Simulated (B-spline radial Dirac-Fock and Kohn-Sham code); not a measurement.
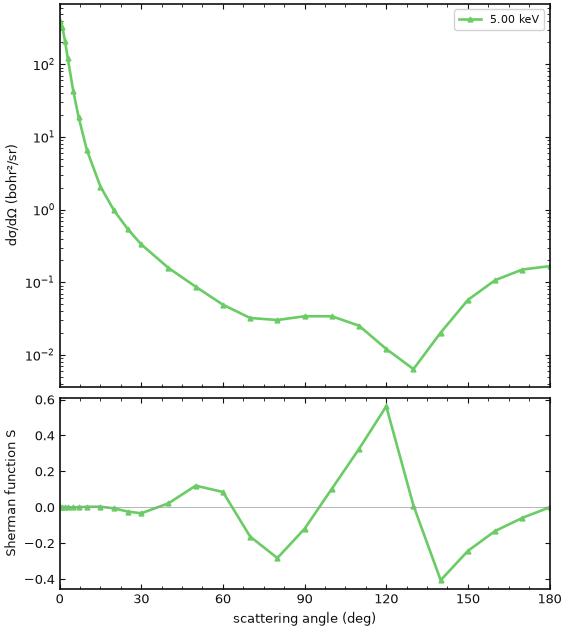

Differential cross section for elastic electron scattering and the Sherman function against angle at 5.00 keV, computed at the marked angles. Species: the rutherfordium atom. Method: Dirac partial waves in the static Dirac–Fock field with Furness–McCarthy exchange, no polarisation or absorption (computed with a radial B-spline solver).

### By what factor does the cross section at 5.00 keV drop from 0° to 180°?

From 391 to 0.17 bohr²/sr, a factor of 2300.

### How polarised can the scattered electrons become at 5.00 keV?

The Sherman function reaches 0.56 near 120° on this grid. Near a deep minimum it can peak far higher between the marked angles.

### What does this calculation give for the integrated and first transport cross sections at 5.00 keV, and for the share scattered backwards?

5.66 and 0.558 bohr²; 3.8 % goes into the backward hemisphere.
